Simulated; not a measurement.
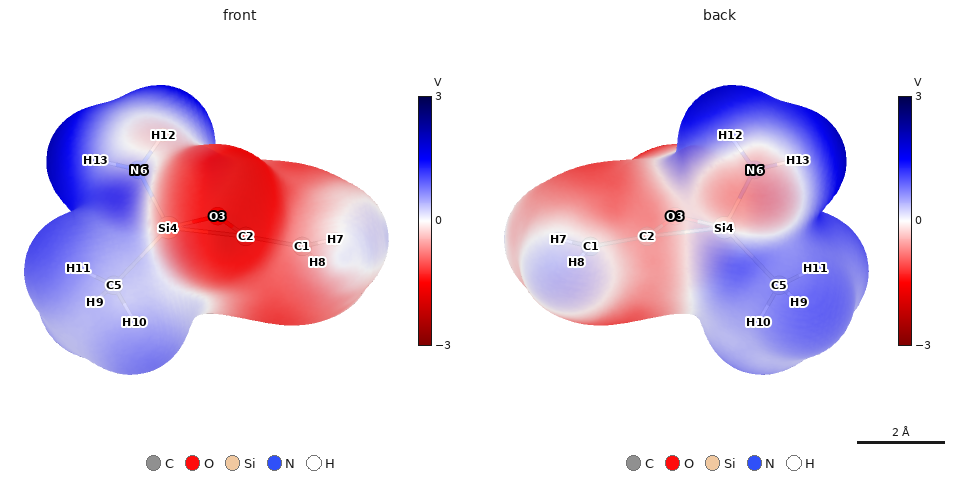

Figure. C3H7NOSi (SMILES C=C1O[Si]1(C)N). The molecular electrostatic potential painted on the density surface at 0.002 e/bohr³, seen from the front and from behind; the colour scale runs from red (negative) to blue (positive).

These are results of RKS PBE-D4/def2-SVP, not measurements.

Input file:

```
crystal:
  periodic: [false, false, false]
  atoms:
    - { symbol: C, position_ang: [2.5036, -0.5806, 0.2668] }
    - { symbol: C, position_ang: [1.215, -0.0964, 0.1881] }
    - { symbol: O, position_ang: [0.5465, 0.8965, 0.8028] }
    - { symbol: Si, position_ang: [-0.3212, 0.0398, -0.3042] }
    - { symbol: C, position_ang: [-1.7847, -0.7955, 0.5107] }
    - { symbol: "N", position_ang: [-0.7949, 1.2314, -1.4344] }
    - { symbol: H, position_ang: [3.1979, -0.0697, 0.9297] }
    - { symbol: H, position_ang: [2.8316, -1.3502, -0.3599] }
    - { symbol: H, position_ang: [-2.4889, -1.2002, -0.148] }
    - { symbol: H, position_ang: [-1.4512, -1.6051, 1.1988] }
    - { symbol: H, position_ang: [-2.3621, -0.0924, 1.1784] }
    - { symbol: H, position_ang: [0.0824, 1.5213, -1.8768] }
    - { symbol: H, position_ang: [-1.1534, 2.0663, -0.9373] }
basis:
  gaussian: { orbitals: def2-SVP }
hamiltonian:
  xc: pbe
  dispersion: d4
relax:
  f_tol: 0.015
  max_steps: 40
output:
  orbitals: {}
```

Command:

```sh
dft run input.yaml --threads 2 --pin off --max-ram 3072MiB --backend cpu --events-out ev --progress --plain --runs-dir out
```

The fields are those of the relaxed geometry.

### Which sites attract a positive test charge, and which a negative one?

A positive charge is drawn to the negative regions and a negative charge to the positive ones. The most negative region (about −1.7 V, or −39 kcal/mol for a unit charge) lies over O3, the most positive (about +2.0 V, or +46 kcal/mol for a unit charge) over H13. O3 is a likely acceptor of a hydrogen bond.

Timing: the PBE-D4/def2-SVP relaxation behind this (13 atoms in its input) took 45 s (wall time) on 2 threads of Arm Neoverse V1, with a peak memory of 0.16 GiB. The host was shared, so the time is rough. The program was a development build.
